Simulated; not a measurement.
## Electronic structure of C2H8OSi3 (SMILES C#C[SiH2]O[SiH2][SiH3]) in real space

The calculation's input:

```
crystal:
  periodic: [false, false, false]
  atoms:
    - {symbol: C, position_ang: [-3.561328, -0.570060, 0.372833]}
    - {symbol: C, position_ang: [-2.628160, -0.151120, 1.034105]}
    - {symbol: O, position_ang: [0.196139, 0.327101, 1.202019]}
    - {symbol: Si, position_ang: [-1.221264, 0.484630, 2.036731]}
    - {symbol: Si, position_ang: [1.182748, 0.504271, -0.130086]}
    - {symbol: Si, position_ang: [0.206259, -0.405670, -2.077679]}
    - {symbol: H, position_ang: [-4.385245, -0.940515, -0.210472]}
    - {symbol: H, position_ang: [-1.478074, 1.916347, 2.350835]}
    - {symbol: H, position_ang: [-1.124704, -0.309577, 3.287328]}
    - {symbol: H, position_ang: [2.470605, -0.189684, 0.161680]}
    - {symbol: H, position_ang: [1.476043, 1.954560, -0.347387]}
    - {symbol: H, position_ang: [-1.025925, 0.342215, -2.465085]}
    - {symbol: H, position_ang: [1.194232, -0.304102, -3.195962]}
    - {symbol: H, position_ang: [-0.141138, -1.843776, -1.879177]}
basis:
  gaussian:
    orbitals: def2-SVPD
hamiltonian:
  xc: {name: PBE0}
output: {forces: true, orbitals: {seedname: orbitals}}
```

Command:

```sh
dft run input.yaml --threads 4 --pin off --max-ram 7830MiB --events-out events.jsonl --progress --plain --runs-dir runs
```

Geometry: B3LYP/def2-SVP.

These are results of an electronic-structure code, isolated molecule in a Gaussian basis; Kohn-Sham density functional theory, functional PBE0, not measurements.

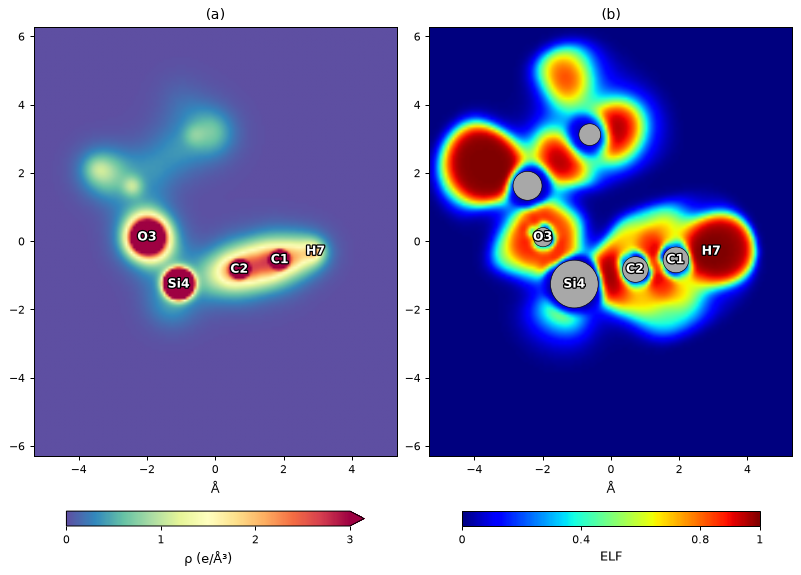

Figure 1. (a) total electron density; (b) ELF on the plane of atoms C2, Si4 and O3. Grey discs cover the atomic cores in the ELF map.

What does the map show?

Answer. The section cuts through C, O, Si and H sites.
C–C (1.22 Å): ρ at the midpoint is about 2.7 e/Å³; the ELF peaks at about 0.85 between the atoms (a multiple bond).
Si–O (1.65 Å): ρ is about 1 e/Å³ halfway; the ELF peaks at about 0.85 between the atoms: a shared but strongly polarised pair.
C–Si (1.84 Å): ρ at the midpoint is about 0.95 e/Å³; the ELF peaks at about 0.95 between the atoms (a shared electron pair).
C–H (1.08 Å): the density is about 2 e/Å³ at the midpoint; the ELF climbs to about 1 towards the hydrogen, as it does in any bond to H; an ordinary covalent bond to hydrogen.
The ELF also peaks beside O3, away from the bonds: lone-pair regions.

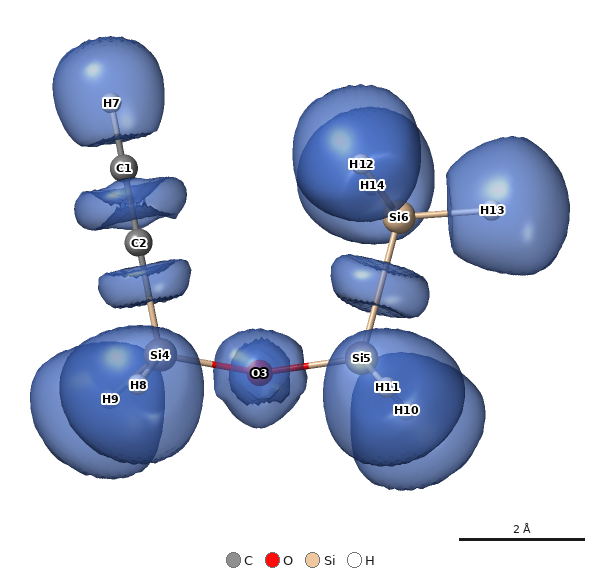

Figure 2. Isosurface of the electron localisation function at 0.8 (blue), seen across its widest extent. Core shells and regions of very low density are left out.

Describe the localisation domains.

Answer. The ELF exceeds this value in one region between bonded C–C atoms (shared pairs), one region between bonded C–Si atoms (shared pairs), one region between bonded Si–Si atoms (shared pairs), eight regions around hydrogen nuclei and one region wrapped around O (its lone pairs, merged into a ring or cap).

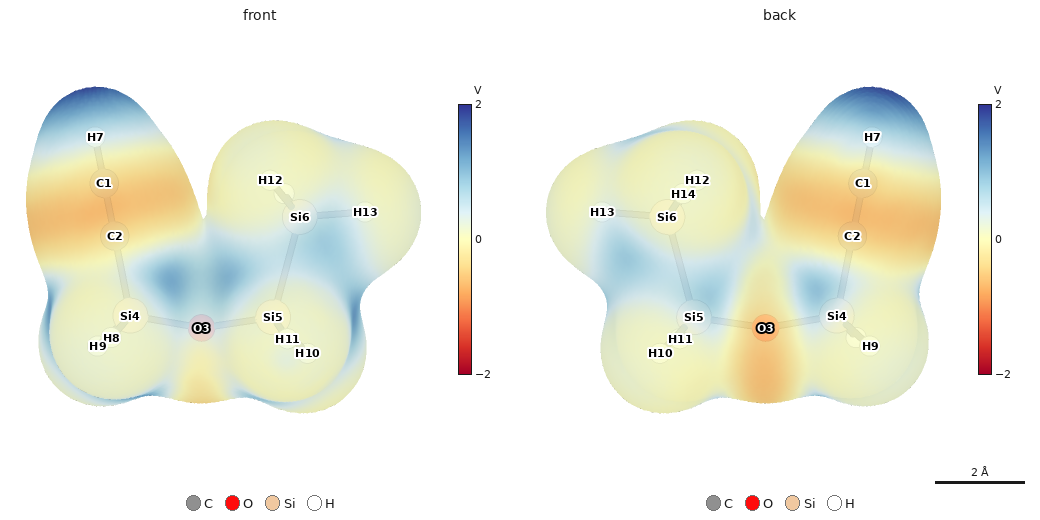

Figure 3. The molecular electrostatic potential painted on the density surface at 0.002 e/bohr³, seen from the front and from behind; the colour scale runs from red (negative) to blue (positive).

Describe the electrostatic potential map.

Answer. The most negative region (about −0.6 V, or −14 kcal/mol for a unit charge) lies over C1, C2 and O3, the most positive (about +1.8 V, or +42 kcal/mol for a unit charge) over H7.

The run behind this (14 atoms in its input) took 5.4 s (wall time) on 4 threads of Arm Neoverse V1. The host was shared, so the time is rough. The program was a development build.
